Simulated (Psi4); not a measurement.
# Run report: C₂F₃Si, single-point calculation (part 1 of 2)

System: C₂F₃Si, multiplicity 2, SMILES [C]#C[Si](F)(F)F.
Method: r2SCAN/cc-pVQZ-F12, UKS (Psi4 1.11).

The geometry comes from this level: PBE0-D4/def2-TZVP.

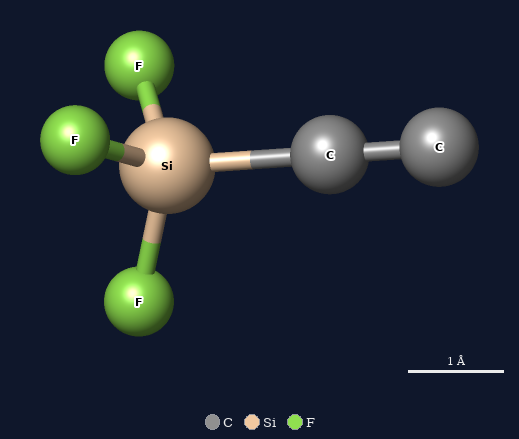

Fig. 1: The structure (ball-and-stick view, seen at a tilt). Bond lengths as drawn: C–C 1.21 Å, C–Si 1.80 Å and F–Si 1.57 Å.

Key numbers

```json
{"quantity": "outcome", "value": "converged"}
{"quantity": "total energy", "value": "−665.298306 hartree"}
{"quantity": "basis functions", "value": "531"}
{"quantity": "⟨S²⟩", "value": "0.801"}
{"quantity": "dipole moment", "value": "1.36 D"}
{"quantity": "hardware", "value": "1 thread of AMD EPYC (Zen 3), 24 GiB of memory available, shared host"}
{"quantity": "wall time", "value": "9.8 min"}
{"quantity": "peak memory", "value": "1.5 GiB"}
```

Input (job.py)
```python
import psi4

psi4.set_memory(1600000000)
psi4.set_num_threads(1)
psi4.core.set_output_file('run.log', False)

m = psi4.geometry("""
0 2
C     -0.330200    -2.361200     0.703200
C     -0.165800    -1.214800     0.356500
Si     0.078600     0.488400    -0.158600
F     -1.011900     0.906200    -1.204900
F      1.491100     0.664500    -0.816000
F     -0.019800     1.452900     1.073600
units angstrom
symmetry c1
""")

psi4.set_options({
    'basis': 'cc-pVQZ-F12',
    'reference': 'uks',
    'puream': True,
    'scf_type': 'df',
    'dft_radial_points': 99,
    'dft_spherical_points': 590,
    'maxiter': 100,
})

result = psi4.energy("r2scan")
print('E =', round(result, 9))
```

Launched with:
```bash
python job.py
```

What the program printed
```
=> Loading Basis Set <=

    Name: CC-PVQZ-F12
    Role: ORBITAL
    Keyword: BASIS

         ---------------------------------------------------------
                                   SCF
                              UKS Reference
                        1 Threads,   1525 MiB Core
         ---------------------------------------------------------

  ==> Geometry <==

    Molecular point group: c1
    Full point group: C1

    Geometry (in Angstrom), charge = 0, multiplicity = 2:

       Center              X                  Y                   Z               Mass
    ------------   -----------------  -----------------  -----------------  -----------------
         C           -0.375852522013    -2.619940479460     0.792378098357    12.000000000000
         C           -0.211452522013    -1.473540479460     0.445678098357    12.000000000000
         SI           0.032947477987     0.229659520540    -0.069421901643    27.976926534650
         F           -1.057552522013     0.647459520540    -1.115721901643    18.998403162730
         F            1.445447477987     0.405759520540    -0.726821901643    18.998403162730
         F           -0.065452522013     1.194159520540     1.162778098357    18.998403162730

  Running in c1 symmetry.

  Rotational constants: A =      0.13704  B =      0.07687  C =      0.07687 [cm^-1]
  Rotational constants: A =   4108.41853  B =   2304.62952  C =   2304.59029 [MHz]
  Nuclear repulsion =  286.699050461002571

  Charge       = 0
  Multiplicity = 2
  Electrons    = 53
  Nalpha       = 27
  Nbeta        = 26

  ==> Algorithm <==

  SCF Algorithm Type is DF.
  DIIS enabled.
  MOM disabled.
  Fractional occupation disabled.
  Guess Type is SAD.
  Energy threshold   = 1.00e-06
  Density threshold  = 1.00e-06
  Integral threshold = 1.00e-12

  ==> Primary Basis <==

  Basis Set: CC-PVQZ-F12
    Blend: CC-PVQZ-F12
    Number of shells: 141
    Number of basis functions: 531
    Number of Cartesian functions: 682
    Spherical Harmonics?: true
    Max angular momentum: 4

  ==> DFT Potential <==

   => LibXC <=

    Version 7.1.2

   => Composite Functional: R2SCAN <=

    r2SCAN Meta-GGA XC Functional  (0.1021/acs.jpclett.0c02405)

    Deriv               =              1
    GGA                 =           TRUE
    Meta                =           TRUE

    Exchange Hybrid     =          FALSE
    MP2 Hybrid          =          FALSE

   => Exchange Functionals <=

    1.0000   XC_MGGA_X_R2SCAN

   => Correlation Functionals <=

    1.0000   XC_MGGA_C_R2SCAN

   => LibXC Density Thresholds  <==

    XC_MGGA_C_R2SCAN:  1.00E-15
    XC_MGGA_X_R2SCAN:  1.00E-11

   => Molecular Quadrature <=

    Radial Scheme          =       TREUTLER
    Pruning Scheme         =           NONE
    Nuclear Scheme         =       TREUTLER

    Blocking Scheme        =         OCTREE
    BS radius alpha        =              1
    Pruning alpha          =              1
    Radial Points          =             99
    Spherical Points       =            590
    Total Points           =         339692
    Total Blocks           =           2528
    Max Points             =            256
    Max Functions          =            465
    Weights Tolerance      =       1.00E-15

   => Loading Basis Set <=

    Name: (CC-PVQZ-F12 AUX)
    Role: JKFIT
    Keyword: DF_BASIS_SCF

  ==> Integral Setup <==

  ==> DiskDFJK: Density-Fitted J/K Matrices <==

    J tasked:                  Yes
    K tasked:                   No
    wK tasked:                  No
    Integrals threads:           1
    Memory [MiB]:              928
    Algorithm:                Disk
    Integral Cache:           NONE
    Schwarz Cutoff:          1E-12
    Fitting Condition:       1E-10

   => Auxiliary Basis Set <=

  Basis Set: (CC-PVQZ-F12 AUX)
    Blend: CC-PV5Z-JKFIT
    Number of shells: 203
    Number of basis functions: 911
    Number of Cartesian functions: 1335
    Spherical Harmonics?: true
    Max angular momentum: 6

  Cached 2.5% of DFT collocation blocks in 0.223 [GiB].

  Minimum eigenvalue in the overlap matrix is 5.3635728579E-06.
  Reciprocal condition number of the overlap matrix is 4.8133954407E-07.
    Using symmetric orthogonalization.

  ==> Pre-Iterations <==

  SCF Guess: Superposition of Atomic Densities via on-the-fly atomic UHF (no occupation information).

   -------------------------
    Irrep   Nso     Nmo
   -------------------------
     A        531     531
   -------------------------
    Total     531     531
   -------------------------

  ==> Iterations <==

                           Total Energy        Delta E     RMS |[F,P]|

   @DF-UKS iter SAD:  -664.54302270832056   -6.64543e+02   0.00000e+00
   @DF-UKS iter   1:  -664.93731302762899   -3.94290e-01   1.86524e-03 ADIIS/DIIS
   @DF-UKS iter   2:  -664.22817222332401    7.09141e-01   2.79198e-03 ADIIS/DIIS
   @DF-UKS iter   3:  -665.06854444828991   -8.40372e-01   1.12308e-03 ADIIS/DIIS
   @DF-UKS iter   4:  -665.29089632778653   -2.22352e-01   2.62855e-04 ADIIS/DIIS
   @DF-UKS iter   5:  -665.29646135645567   -5.56503e-03   1.27193e-04 ADIIS/DIIS
   @DF-UKS iter   6:  -665.29804439078509   -1.58303e-03   3.40930e-05 DIIS
   @DF-UKS iter   7:  -665.29822250431255   -1.78114e-04   9.98245e-06 DIIS
   @DF-UKS iter   8:  -665.29827249789298   -4.99936e-05   5.11618e-06 DIIS
   @DF-UKS iter   9:  -665.29830134390318   -2.88460e-05   2.05977e-06 DIIS
   @DF-UKS iter  10:  -665.29830629212438   -4.94822e-06   2.55304e-07 DIIS
   @DF-UKS iter  11:  -665.29830631431548   -2.21911e-08   1.18021e-07 DIIS
  Energy and wave function converged.

  ==> Post-Iterations <==

   Electrons on quadrature grid:
      Nalpha   =   27.0000002469 ; deviation = 2.469e-07
      Nbeta    =   26.0000002439 ; deviation = 2.439e-07
      Ntotal   =   53.0000004907 ; deviation = 4.907e-07

   @Spin Contamination Metric:   5.086482937E-02
   @S^2 Expected:                7.500000000E-01
   @S^2 Observed:                8.008648294E-01
   @S   Expected:                5.000000000E-01
   @S   Observed:                5.000000000E-01

    Orbital Energies [Eh]
    ---------------------

    Alpha Occupied:

       1A    -65.928419     2A    -24.512584     3A    -24.512571
       4A    -24.512569     5A    -10.142670     6A    -10.073442
       7A     -5.306290     8A     -3.648753     9A     -3.648753
      10A     -3.647507    11A     -1.206119    12A     -1.180034
      13A     -1.180021    14A     -0.771236    15A     -0.582396
      16A     -0.507342    17A     -0.493756    18A     -0.493750
      19A     -0.441965    20A     -0.441963    21A     -0.436195
      22A     -0.419817    23A     -0.419809    24A     -0.401682
      25A     -0.390383    26A     -0.323288    27A     -0.323286

    Alpha Virtual:

      28A     -0.072964    29A     -0.072956    30A      0.000907
      31A      0.021236    32A      0.028227    33A      0.028227
      34A      0.046291    35A      0.062106    36A      0.062106
      37A      0.067550    38A      0.092762    39A      0.092765
      40A      0.100341    41A      0.111948    42A      0.112081
      43A      0.112082    44A      0.119389    45A      0.119395
      46A      0.132330    47A      0.146592    48A      0.153508
      49A      0.176555    50A      0.176561    51A      0.178422
      52A      0.187304    53A      0.191974    54A      0.191983
      55A      0.231161    56A      0.234955    57A      0.234955
      58A      0.264465    59A      0.265929    60A      0.265936
      61A      0.279544    62A      0.279550    63A      0.307334
      64A      0.328148    65A      0.339157    66A      0.339159
      67A      0.350150    68A      0.365089    69A      0.365090
      70A      0.387891    71A      0.399779    72A      0.399798
      73A      0.445702    74A      0.466013    75A      0.466017
      76A      0.511658    77A      0.524700    78A      0.524704
      79A      0.541306    80A      0.554662    81A      0.554674
      82A      0.564515    83A      0.605569    84A      0.607722
      85A      0.607728    86A      0.629810    87A      0.629829
      88A      0.631513    89A      0.650126    90A      0.666642
      91A      0.666650    92A      0.696570    93A      0.710941
      94A      0.710949    95A      0.743427    96A      0.759105
      97A      0.759115    98A      0.773242    99A      0.792212
     100A      0.792213   101A      0.822820   102A      0.822838
     103A      0.828805   104A      0.843719   105A      0.843723
     106A      0.861519   107A      0.897907   108A      0.897918
     109A      0.903370   110A      0.951474   111A      0.975080
     112A      0.975104   113A      1.011356   114A      1.047817
     115A      1.054577   116A      1.054598   117A      1.108325
     118A      1.108332   119A      1.124336   120A      1.130064
     121A      1.162836   122A      1.183535   123A      1.190579
     124A      1.190591   125A      1.226266   126A      1.226303
     127A      1.298869   128A      1.298876   129A      1.300079
     130A      1.308793   131A      1.316696   132A      1.316707
     133A      1.365271   134A      1.379258   135A      1.379270
     136A      1.399803   137A      1.436079   138A      1.436783
     139A      1.436794   140A      1.476977   141A      1.476998
     142A      1.488771   143A      1.524470   144A      1.524482
     145A      1.568778   146A      1.572858   147A      1.572868
     148A      1.584841   149A      1.596052   150A      1.596075
     151A      1.611478   152A      1.625653   153A      1.625669
     154A      1.677874   155A      1.681274   156A      1.681303
     157A      1.694733   158A      1.695784   159A      1.695814
     160A      1.723921   161A      1.808964   162A      1.808969
     163A      1.865676   164A      1.868632   165A      1.868652
     166A      1.886664   167A      1.886706   168A      2.045115
     169A      2.045150   170A      2.056796   171A      2.056801
     172A      2.083833   173A      2.083858   174A      2.102738
     175A      2.149290   176A      2.199419   177A      2.199444
     178A      2.217127   179A      2.236431   180A      2.236443
     181A      2.251514   182A      2.285748   183A      2.299397
     184A      2.299404   185A      2.358356   186A      2.364800
     187A      2.364840   188A      2.421782   189A      2.431751
     190A      2.431764   191A      2.486874   192A      2.490939
     193A      2.495927   194A      2.527389   195A      2.534811
     196A      2.534815   197A      2.550063   198A      2.550080
     199A      2.565644   200A      2.571291   201A      2.571298
     202A      2.647676   203A      2.654195   204A      2.673868
     205A      2.673910   206A      2.698713   207A      2.712795
     208A      2.712810   209A      2.723048   210A      2.735572
     211A      2.785958   212A      2.785971   213A      2.813567
     214A      2.822928   215A      2.822945   216A      2.867549
     217A      2.940109   218A      2.940157   219A      2.946597
     220A      2.950894   221A      2.950937   222A      3.014533
     223A      3.014579   224A      3.043453   225A      3.052392
     226A      3.143394   227A      3.143430   228A      3.169590
     229A      3.195643   230A      3.246341   231A      3.246353
     232A      3.286475   233A      3.286498   234A      3.315281
     235A      3.315302   236A      3.367639   237A      3.367656
     238A      3.400494   239A      3.443369   240A      3.443384
     241A      3.469658   242A      3.518051   243A      3.518089
     244A      3.553674   245A      3.638726   246A      3.677239
     247A      3.690718   248A      3.690748   249A      3.761494
     250A      3.761516   251A      3.763560   252A      3.769046
     253A      3.798990   254A      3.803734   255A      3.803808
     256A      3.826874   257A      3.826881   258A      3.836240
     259A      3.902202   260A      3.902221   261A      3.910969
     262A      3.914925   263A      3.914944   264A      3.963679
     265A      3.969329   266A      3.969353   267A      4.012247
     268A      4.036907   269A      4.036930   270A      4.056340
     271A      4.084245   272A      4.084252   273A      4.089025
     274A      4.104752   275A      4.144421   276A      4.144473
     277A      4.194398   278A      4.216945   279A      4.216970
     280A      4.299388   281A      4.299402   282A      4.299990
     283A      4.300041   284A      4.342986   285A      4.409681
     286A      4.431010   287A      4.431059   288A      4.482050
     289A      4.580859   290A      4.627936   291A      4.628010
     292A      4.758578   293A      4.758644   294A      4.844483
     295A      4.844514   296A      4.868335   297A      4.918859
     298A      4.932474   299A      4.967526   300A      4.967615
     301A      5.001614   302A      5.062210   303A      5.062287
     304A      5.119449   305A      5.146457   306A      5.146504
     307A      5.326538   308A      5.326557   309A      5.626905
     310A      5.626978   311A      5.657574   312A      5.660607
     313A      5.770676   314A      5.770707   315A      5.775313
     316A      5.843927   317A      5.843946   318A      5.907795
     319A      5.907809   320A      6.005449   321A      6.176778
     322A      6.199752   323A      6.199792   324A      6.298091
     325A      6.298147   326A      6.323053   327A      6.474830
     328A      6.526753   329A      6.529159   330A      6.539246
     331A      6.539270   332A      6.565496   333A      6.565513
     334A      6.605213   335A      6.615411   336A      6.615412
     337A      6.649439   338A      6.649509   339A      6.698083
     340A      6.698107   341A      6.708345   342A      6.751808
     343A      6.925386   344A      6.937319   345A      6.937324
     346A      6.964012   347A      6.964044   348A      6.971576
     349A      7.040707   350A      7.117106   351A      7.126740
     352A      7.126760   353A      7.128565   354A      7.170661
     355A      7.188811   356A      7.188843   357A      7.240771
     358A      7.240874   359A      7.324583   360A      7.375006
     361A      7.375030   362A      7.396603   363A      7.399548
     364A      7.399593   365A      7.459067   366A      7.459074
     367A      7.470324   368A      7.521966   369A      7.521993
     370A      7.543811   371A      7.550270   372A      7.550277
     373A      7.551428   374A      7.594506   375A      7.594515
     376A      7.615305   377A      7.756579   378A      7.816717
     379A      7.816775   380A      7.976827   381A      7.987593
     382A      7.987633   383A      8.118835   384A      8.189669
     385A      8.199460   386A      8.199466   387A      8.278824
     388A      8.278842   389A      8.374019   390A      8.386322
     391A      8.386336   392A      8.442869   393A      8.442930
     394A      8.570015   395A      9.354371   396A      9.945391
     397A      9.945403   398A     10.117041   399A     10.486692
     400A     10.543339   401A     10.543349   402A     10.566656
     403A     10.647423   404A     10.647468   405A     10.772632
     406A     10.800118   407A     10.800174   408A     10.875157
     409A     10.875209   410A     10.952031   411A     11.107969
     412A     11.108003   413A     11.183542   414A     11.312536
     415A     11.383428   416A     11.383607   417A     11.438723
     418A     11.767946   419A     11.780111   420A     11.780143
     421A     11.796799   422A     11.796830   423A     11.835560
```
